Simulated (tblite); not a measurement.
Geometry relaxation of C4H9B

C4H9B, SMILES BCC(=C)C, computed with GFN2-xTB geometry optimisation, gas phase (tblite 0.8.0).

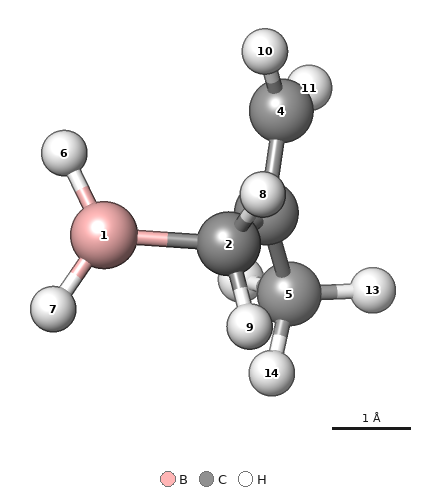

*The structure as given in the input (ball-and-stick view, seen at a tilt; atoms are numbered from 1 in the order of the input).*

Input file
```
{"job": {"xc": "GFN2-xTB", "basis": "xTB", "kind": "relax"}, "charge": 0, "multiplicity": 1}
B      2.019800     0.339700     0.020400
C      0.767700    -0.162000    -0.849100
C     -0.509700     0.045300    -0.085300
C     -1.120600     1.256100    -0.115700
C     -1.137900    -1.077700     0.705500
H      2.084000     1.478800     0.330900
H      2.855700    -0.411900     0.348700
H      0.758000     0.376400    -1.806900
H      0.921500    -1.248700    -1.057300
H     -0.694700     2.077000    -0.656800
H     -2.050000     1.412700     0.431800
H     -1.236600    -0.783800     1.766100
H     -2.148800    -1.308400     0.302200
H     -0.509200    -1.993900     0.643500
```

The first line tells a small driver script what to run in tblite; the rest is the geometry in Å.

Hardware: 1 CPU thread, shared host.

Launched with:
```bash
OMP_NUM_THREADS=1 python <driver script> task.json out
```

Output
```
step      E/eV     max force
  0    -390.03618    2.018
  1    -390.09644    1.534
  2    -390.12814    0.411
  3    -390.14029    0.278
  4    -390.14687    0.170
  5    -390.14906    0.155
  6    -390.15238    0.196
  7    -390.15520    0.215
  8    -390.15720    0.108
  9    -390.15822    0.089
 10    -390.15917    0.083
 11    -390.16020    0.127
 12    -390.16104    0.105
 13    -390.16148    0.043
 14    -390.16172    0.049
 15    -390.16199    0.065
 16    -390.16229    0.069
 17    -390.16255    0.052
 18    -390.16277    0.036
 19    -390.16302    0.064
 20    -390.16340    0.079
 21    -390.16388    0.093
 22    -390.16437    0.068
 23    -390.16485    0.067
 24    -390.16542    0.091
 25    -390.16620    0.109
 26    -390.16708    0.118
 27    -390.16779    0.072
 28    -390.16833    0.066
 29    -390.16894    0.104
 30    -390.16984    0.123
 31    -390.17095    0.134
 32    -390.17200    0.086
 33    -390.17296    0.078
 34    -390.17409    0.116
 35    -390.17561    0.148
 36    -390.17722    0.149
 37    -390.17839    0.098
 38    -390.17914    0.078
 39    -390.17972    0.083
 40    -390.18032    0.106
 41    -390.18107    0.087
 42    -390.18222    0.074
 43    -390.18291    0.092
 44    -390.18410    0.100
 45    -390.18498    0.081
 46    -390.18567    0.087
 47    -390.18628    0.081
 48    -390.18708    0.098
 49    -390.18825    0.107
 50    -390.18980    0.092
 51    -390.19106    0.078
 52    -390.19180    0.074
 53    -390.19275    0.086
 54    -390.19377    0.082
 55    -390.19472    0.089
 56    -390.19540    0.067
 57    -390.19593    0.056
 58    -390.19641    0.051
 59    -390.19702    0.058
 60    -390.19759    0.049
 61    -390.19794    0.049
 62    -390.19819    0.048
 63    -390.19849    0.045
 64    -390.19892    0.054
 65    -390.19957    0.090
 66    -390.20048    0.078
 67    -390.20153    0.114
 68    -390.20305    0.124
 69    -390.20474    0.117
 70    -390.20818    0.150
 71    -390.21171    0.182
 72    -390.21601    0.254
 73    -390.19095    0.646
 74    -390.22234    0.109
 75    -390.22426    0.103
 76    -390.22733    0.233
 77    -390.22908    0.112
 78    -390.23080    0.110
 79    -390.23658    0.128
 80    -390.23862    0.130
 81    -390.24207    0.166
 82    -390.24593    0.184
 83    -390.24986    0.157
 84    -390.25241    0.195
 85    -390.25455    0.109
 86    -390.25709    0.096
 87    -390.25856    0.087
 88    -390.25994    0.101
 89    -390.26138    0.116
 90    -390.26267    0.104
 91    -390.26361    0.083
 92    -390.26428    0.087
 93    -390.26516    0.076
 94    -390.26578    0.054
 95    -390.26620    0.047
 96    -390.26654    0.047
 97    -390.26694    0.047
 98    -390.26740    0.051
 99    -390.26782    0.050
100    -390.26821    0.048
101    -390.26859    0.054
102    -390.26896    0.062
103    -390.26930    0.063
104    -390.26962    0.057
105    -390.27002    0.065
106    -390.27059    0.078
107    -390.27132    0.081
108    -390.27211    0.064
109    -390.27283    0.069
110    -390.27342    0.056
111    -390.27365    0.115
112    -390.27426    0.056
113    -390.27461    0.039
114    -390.27495    0.033
115    -390.27504    0.030
116    -390.27515    0.021
117    -390.27522    0.019
118    -390.27526    0.016
119    -390.27529    0.017
120    -390.27532    0.016
121    -390.27537    0.014
122    -390.27543    0.020
123    -390.27551    0.026
124    -390.27562    0.032
125    -390.27578    0.038
126    -390.27597    0.038
127    -390.27618    0.035
128    -390.27638    0.043
129    -390.27653    0.041
130    -390.27667    0.034
131    -390.27682    0.030
132    -390.27705    0.034
133    -390.27718    0.034
134    -390.27733    0.039
135    -390.27742    0.025
136    -390.27753    0.027
137    -390.27762    0.021
138    -390.27770    0.017
139    -390.27773    0.017
140    -390.27778    0.016
141    -390.27781    0.015
142    -390.27784    0.010
143    -390.27786    0.009
144    -390.27787    0.007
145    -390.27788    0.006
146    -390.27789    0.005
147    -390.27789    0.004
148    -390.27789    0.002
```

Trajectory as extended XYZ (Å, eV, eV/Å), 12 frames, from step=0 to step=148
```
14
Properties=species:S:1:pos:R:3:forces:R:3 step=0 energy=-390.03618
B     2.0198    0.3397    0.0204   -0.3450   0.2820  -0.1260
C     0.7677   -0.1620   -0.8491    0.9210  -0.9700   0.2970
C    -0.5097    0.0453   -0.0853   -1.1010   1.6820  -0.1720
C    -1.1206    1.2561   -0.1157    0.3530  -1.5740   0.3800
C    -1.1379   -1.0777    0.7055    0.2800  -0.4170  -0.1240
H     2.0840    1.4788    0.3309   -0.0030  -0.3210  -0.0680
H     2.8557   -0.4119    0.3487   -0.0460   0.0740   0.0000
H     0.7580    0.3764   -1.8069   -0.1680  -0.1240   0.2940
H     0.9215   -1.2487   -1.0573   -0.3840   0.6950  -0.0860
H    -0.6947    2.0770   -0.6568   -0.0760   0.1140  -0.0340
H    -2.0500    1.4127    0.4318    0.4020   0.0620  -0.2640
H    -1.2366   -0.7838    1.7661   -0.0040  -0.2100  -0.5150
H    -2.1488   -1.3084    0.3022    0.6770   0.1210   0.3160
H    -0.5092   -1.9939    0.6435   -0.5050   0.5850   0.1020
14
Properties=species:S:1:pos:R:3:forces:R:3 step=13 energy=-390.16148
B     2.0074    0.3194    0.0289   -0.0020   0.0030  -0.0040
C     0.7784   -0.1938   -0.8157   -0.0060  -0.0110   0.0020
C    -0.5204    0.0710   -0.0896    0.0000   0.0430  -0.0050
C    -1.1167    1.2528   -0.1178   -0.0130   0.0010  -0.0080
C    -1.1094   -1.0707    0.6919    0.0280   0.0030  -0.0110
H     2.0507    1.4507    0.3199   -0.0080   0.0020   0.0290
H     2.8731   -0.3934    0.3609   -0.0230  -0.0250  -0.0120
H     0.7561    0.3742   -1.7505    0.0180  -0.0210   0.0080
H     0.8348   -1.2519   -1.0717    0.0120   0.0060  -0.0320
H    -0.7127    2.0860   -0.6653    0.0040   0.0080  -0.0150
H    -2.0369    1.4290    0.4127   -0.0190   0.0210   0.0060
H    -1.2161   -0.7994    1.7412   -0.0210  -0.0090   0.0000
H    -2.0984   -1.3137    0.3043   -0.0050  -0.0070   0.0330
H    -0.4906   -1.9607    0.6286    0.0350  -0.0160   0.0100
14
Properties=species:S:1:pos:R:3:forces:R:3 step=26 energy=-390.16708
B     1.9820    0.2911    0.0485    0.0400  -0.0030  -0.0100
C     0.7632   -0.1837   -0.8293    0.0290   0.0310  -0.0030
C    -0.5321    0.0871   -0.1048   -0.0110  -0.1040   0.0540
C    -1.1319    1.2657   -0.1429   -0.0380   0.0510  -0.0060
C    -1.0788   -1.0600    0.7012   -0.0280  -0.0480   0.0430
H     2.0239    1.4018    0.4115   -0.0180  -0.0150   0.0060
H     2.8413   -0.4455    0.3356    0.0410  -0.0230   0.0230
H     0.7656    0.3999   -1.7524    0.0020   0.0300  -0.0370
H     0.8124   -1.2367   -1.1051   -0.0080  -0.0050  -0.0400
H    -0.7314    2.0875   -0.7118   -0.0150  -0.0050  -0.0040
H    -2.0427    1.4607    0.3979   -0.0090  -0.0240  -0.0040
H    -1.1911   -0.7823    1.7495   -0.0250   0.0310  -0.0450
H    -2.0594   -1.3606    0.3282    0.0360   0.0580   0.0180
H    -0.4217   -1.9253    0.6516    0.0030   0.0270   0.0050
14
Properties=species:S:1:pos:R:3:forces:R:3 step=40 energy=-390.18032
B     1.9602    0.1779    0.0855    0.0170   0.0130   0.0120
C     0.7521   -0.1407   -0.8787    0.0400  -0.0210   0.0070
C    -0.5353    0.1060   -0.1319    0.0390   0.0890  -0.0420
C    -1.1840    1.2587   -0.2116   -0.0070  -0.0830   0.0030
C    -1.0070   -1.0150    0.7540    0.0200   0.0310  -0.0470
H     1.9646    1.2080    0.6429    0.0310  -0.0310  -0.0340
H     2.8229   -0.5878    0.2815   -0.0160  -0.0040  -0.0400
H     0.7948    0.5449   -1.7315    0.0040  -0.0120   0.0710
H     0.7609   -1.1561   -1.2820   -0.0130   0.0390   0.0470
H    -0.8420    2.0668   -0.8369   -0.0240  -0.0390   0.0180
H    -2.0853    1.4357    0.3496   -0.0320   0.0220   0.0100
H    -1.1730   -0.6637    1.7702   -0.0250   0.0340   0.0070
H    -1.9483   -1.4125    0.3799   -0.0530  -0.0390   0.0020
H    -0.2814   -1.8230    0.7866    0.0190   0.0000  -0.0130
14
Properties=species:S:1:pos:R:3:forces:R:3 step=53 energy=-390.19275
B     1.9877    0.0687    0.1083    0.0270   0.0190   0.0060
C     0.7547   -0.0929   -0.8613   -0.0150   0.0420   0.0300
C    -0.5507    0.1394   -0.1475    0.0130  -0.0020   0.0850
C    -1.2736    1.2415   -0.2735    0.0030  -0.0350  -0.0400
C    -0.9712   -0.9632    0.7882   -0.0110  -0.0170  -0.0050
H     2.0506    1.0156    0.7911   -0.0320   0.0030   0.0150
H     2.8476   -0.7218    0.1519    0.0080  -0.0280  -0.0470
H     0.8663    0.6734   -1.6330   -0.0120   0.0330  -0.0510
H     0.7244   -1.0582   -1.3699   -0.0240  -0.0240   0.0290
H    -0.9969    2.0418   -0.9382    0.0220   0.0050   0.0070
H    -2.1863    1.3802    0.2840    0.0220  -0.0020  -0.0310
H    -1.2141   -0.5547    1.7688   -0.0010  -0.0490  -0.0290
H    -1.8602   -1.4696    0.4092    0.0290   0.0230   0.0040
H    -0.1791   -1.7005    0.8997   -0.0280   0.0310   0.0260
14
Properties=species:S:1:pos:R:3:forces:R:3 step=67 energy=-390.20153
B     2.0061   -0.0150    0.1132    0.0640   0.0470  -0.0290
C     0.7476   -0.0487   -0.8352    0.0860  -0.0100  -0.0110
C    -0.5537    0.1744   -0.1199   -0.0110  -0.0340  -0.0540
C    -1.3267    1.2282   -0.3224    0.0000   0.0300  -0.0360
C    -0.9419   -0.9209    0.8321   -0.0280  -0.0310   0.0420
H     2.0673    0.8090    0.9458    0.0010  -0.1100  -0.0290
H     2.8916   -0.7703   -0.0382   -0.0560   0.0870   0.0190
H     0.8963    0.7552   -1.5640   -0.0120   0.0410   0.0010
H     0.6746   -0.9719   -1.4155   -0.0040  -0.0450   0.0410
H    -1.0556    2.0013   -1.0196   -0.0090   0.0570  -0.0170
H    -2.2661    1.3578    0.1893    0.0370  -0.0010   0.0410
H    -1.2898   -0.5073    1.7759   -0.0590   0.0000   0.0020
H    -1.7500   -1.5130    0.4029   -0.0090  -0.0370   0.0400
H    -0.1002   -1.5793    1.0335    0.0010   0.0050  -0.0100
14
Properties=species:S:1:pos:R:3:forces:R:3 step=80 energy=-390.23862
B     2.0431   -0.0226    0.0655   -0.0100  -0.0380  -0.0900
C     0.7349   -0.0784   -0.8031   -0.0530   0.0270  -0.0920
C    -0.5697    0.1557   -0.0955    0.0080   0.0170  -0.0330
C    -1.2819    1.2487   -0.3265   -0.0680  -0.0830  -0.0330
C    -1.0011   -0.9121    0.8715    0.0420   0.0370   0.0030
H     2.0212    0.4065    1.1507    0.0290  -0.0080   0.0440
H     3.0557   -0.3739   -0.4129   -0.0770   0.0330   0.0540
H     0.8476    0.7179   -1.5511    0.1000  -0.0720  -0.0270
H     0.6731   -1.0044   -1.3854    0.0120  -0.0090   0.0740
H    -0.9686    1.9856   -1.0505   -0.0130  -0.0090   0.0900
H    -2.2207    1.4414    0.1638   -0.0010   0.0010   0.0600
H    -1.5734   -0.4849    1.6912   -0.0260   0.0150  -0.0010
H    -1.6323   -1.6583    0.3825    0.0870   0.0810  -0.0520
H    -0.1286   -1.4217    1.2775   -0.0310   0.0080   0.0020
14
Properties=species:S:1:pos:R:3:forces:R:3 step=94 energy=-390.26578
B     2.0329    0.0548    0.0372    0.0020   0.0280  -0.0180
C     0.7247   -0.1330   -0.8161    0.0290   0.0260  -0.0230
C    -0.5602    0.1573   -0.0984   -0.0180   0.0230  -0.0050
C    -1.2233    1.2903   -0.2617   -0.0260   0.0470   0.0050
C    -1.0389   -0.9188    0.8291   -0.0030  -0.0190  -0.0020
H     1.9923    0.3026    1.1801    0.0000  -0.0250  -0.0350
H     3.0661   -0.0398   -0.5040    0.0050  -0.0210   0.0300
H     0.8012    0.4902   -1.7135   -0.0260  -0.0190   0.0290
H     0.7042   -1.1644   -1.1842    0.0050  -0.0170  -0.0100
H    -0.8931    2.0563   -0.9432    0.0270  -0.0030   0.0010
H    -2.1269    1.5034    0.2835   -0.0280  -0.0030   0.0000
H    -1.7192   -0.5232    1.5792   -0.0110   0.0040  -0.0230
H    -1.5670   -1.6888    0.2633    0.0310   0.0010   0.0120
H    -0.1934   -1.3874    1.3267    0.0140  -0.0220   0.0400
14
Properties=species:S:1:pos:R:3:forces:R:3 step=107 energy=-390.27132
B     2.0304    0.0077    0.0331   -0.0010   0.0260   0.0200
C     0.7181   -0.1077   -0.8251   -0.0120  -0.0370   0.0070
C    -0.5665    0.1775   -0.0980    0.0300   0.0040  -0.0050
C    -1.2468    1.2995   -0.2742    0.0090  -0.0330  -0.0040
C    -1.0167   -0.8974    0.8474    0.0480   0.0010   0.0010
H     1.9893    0.1939    1.1869    0.0100  -0.0010  -0.0120
H     3.0678   -0.1012   -0.4971   -0.0160  -0.0050  -0.0110
H     0.7969    0.5327   -1.7086   -0.0070   0.0030   0.0250
H     0.6843   -1.1320   -1.2195   -0.0230   0.0330   0.0130
H    -0.9204    2.0627   -0.9610    0.0040  -0.0090  -0.0080
H    -2.1620    1.5029    0.2557    0.0110   0.0000   0.0290
H    -1.7634   -0.5256    1.5469    0.0150  -0.0310  -0.0730
H    -1.4456   -1.7275    0.2833   -0.0210   0.0110   0.0310
H    -0.1661   -1.2860    1.4080   -0.0470   0.0390  -0.0120
14
Properties=species:S:1:pos:R:3:forces:R:3 step=121 energy=-390.27537
B     2.0349   -0.0139    0.0173    0.0010   0.0100  -0.0020
C     0.7131   -0.1082   -0.8276   -0.0060  -0.0020   0.0010
C    -0.5652    0.1806   -0.0942   -0.0080  -0.0030   0.0010
C    -1.2393    1.3063   -0.2670    0.0030  -0.0030   0.0040
C    -1.0214   -0.8872    0.8527    0.0000  -0.0050   0.0050
H     2.0142    0.0913    1.1809    0.0000   0.0100   0.0070
H     3.0627   -0.0628   -0.5386    0.0060  -0.0110  -0.0060
H     0.7839    0.5387   -1.7062    0.0120  -0.0040  -0.0040
H     0.6694   -1.1298   -1.2256   -0.0040   0.0060  -0.0020
H    -0.9106    2.0680   -0.9545    0.0000   0.0010   0.0000
H    -2.1473    1.5157    0.2730    0.0000   0.0060   0.0020
H    -1.8694   -0.5523    1.4443   -0.0090  -0.0040  -0.0070
H    -1.3147   -1.7803    0.2997   -0.0030  -0.0010  -0.0040
H    -0.2110   -1.1665    1.5234    0.0110  -0.0010   0.0060
14
Properties=species:S:1:pos:R:3:forces:R:3 step=134 energy=-390.27733
B     2.0338   -0.0233    0.0162   -0.0310   0.0190  -0.0130
C     0.7090   -0.1078   -0.8270   -0.0180  -0.0110  -0.0010
C    -0.5692    0.1817   -0.0930    0.0200   0.0010   0.0150
C    -1.2441    1.3086   -0.2547    0.0120  -0.0070  -0.0020
C    -1.0172   -0.8945    0.8489    0.0080   0.0120  -0.0050
H     2.0221    0.2356    1.1558    0.0010  -0.0010   0.0030
H     3.0530   -0.2165   -0.5239    0.0060  -0.0070  -0.0010
H     0.8013    0.5661   -1.6847   -0.0010  -0.0010   0.0070
H     0.6469   -1.1121   -1.2619    0.0090  -0.0020  -0.0060
H    -0.9193    2.0703   -0.9444   -0.0030   0.0140   0.0200
H    -2.1458    1.5196    0.2962    0.0060  -0.0100  -0.0230
H    -1.8999   -0.5914    1.4052   -0.0080   0.0100   0.0040
H    -1.2514   -1.8032    0.2943   -0.0080  -0.0180  -0.0060
H    -0.2199   -1.1336    1.5507    0.0080   0.0010   0.0080
14
Properties=species:S:1:pos:R:3:forces:R:3 step=148 energy=-390.27789
B     2.0315   -0.0088    0.0126    0.0020  -0.0010  -0.0010
C     0.7078   -0.1165   -0.8282    0.0000   0.0000   0.0020
C    -0.5679    0.1755   -0.0926    0.0000  -0.0020   0.0000
C    -1.2347    1.3084   -0.2443    0.0000   0.0000   0.0000
C    -1.0225   -0.9035    0.8426    0.0010  -0.0010   0.0000
H     2.0198    0.3087    1.1375   -0.0010   0.0000   0.0000
H     3.0502   -0.2433   -0.5128    0.0000   0.0000  -0.0010
H     0.7990    0.5588   -1.6850    0.0010   0.0000  -0.0010
H     0.6490   -1.1203   -1.2637   -0.0010   0.0010   0.0010
H    -0.9029    2.0787   -0.9208   -0.0010   0.0010   0.0000
H    -2.1384    1.5170    0.3034    0.0010  -0.0010  -0.0010
H    -1.9034   -0.5967    1.4004    0.0000   0.0000   0.0010
H    -1.2623   -1.8095    0.2850    0.0000   0.0000   0.0000
H    -0.2258   -1.1492    1.5437   -0.0010   0.0010   0.0000
```

Key numbers

```json
{"quantity": "outcome", "value": "converged"}
{"quantity": "total energy", "value": "−390.2779 eV"}
{"quantity": "wall time", "value": "0.67 s"}
{"quantity": "peak memory", "value": "0.18 GiB"}
```

Hardware used: one thread of Arm Neoverse V1. The machine was shared with other jobs.
